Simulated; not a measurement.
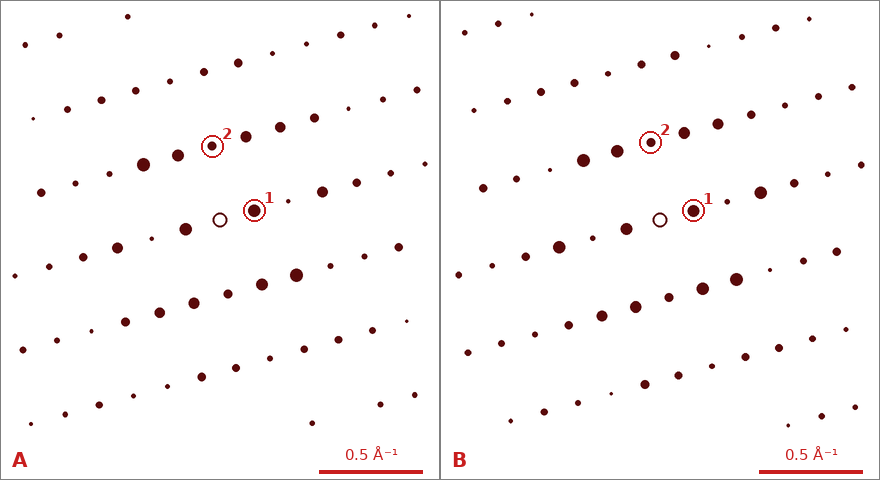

Kinematic electron diffraction patterns (200 kV, B = 0.5 Å², same scale) along [1-10] of the run's own cell, for the start and the end of one relaxation of LiSi2 with DFT PBE, scalar-relativistic, plane waves, PAW. k mesh 18×18×18. The start is a generated model structure, and the relaxation ends in the nearest stationary point of its symmetry, not necessarily the ground state. Spot 1 is -1 -1 -1 and spot 2 is 0 0 -1 in both.

Start structure:

```
Li Si
1.0
     1.53119    0.88403    5.90128
    -1.53119    0.88403    5.90128
     0.00000   -1.76807    5.90128
Li Si
1 2
Direct
  0.00000 0.00000 0.00000
  0.78496 0.78496 0.78496
  0.21504 0.21504 0.21504
```

### Which pattern belongs to the start structure, and which to the relaxed one?

B is the start: its cell gives d(1) = 5.901 Å, d(2) = 2.623 Å and an angle of 81.5°. A is the relaxed structure, with d(1) = 5.794 Å (-1.8 %), d(2) = 2.760 Å (+5.2 %) and 80.9°.

### Summarise the relaxation behind the change.

The volume changed by +9.1 % to 17.42 Å³ an atom; with the mean shift removed, the atoms moved by up to 0.06 Å relative to the cell; the space group stayed R-3m (No. 166); the free energy fell by 19 meV an atom. Relaxed cell: a = 6.086 Å, b = 6.086 Å, c = 6.086 Å, α = 30.75°, β = 30.75°, γ = 30.75°.

The PBE cell relaxation behind this (3 atoms in its input) took 3.3 min (wall time) on one thread of Arm Neoverse V1, with a peak memory of 0.58 GiB. Command: `dft run input.yaml --threads 1 --pin off --max-ram 2560MiB --backend cpu --events-out ev --progress --plain --runs-dir out`. The host was shared, and the program was a development build.
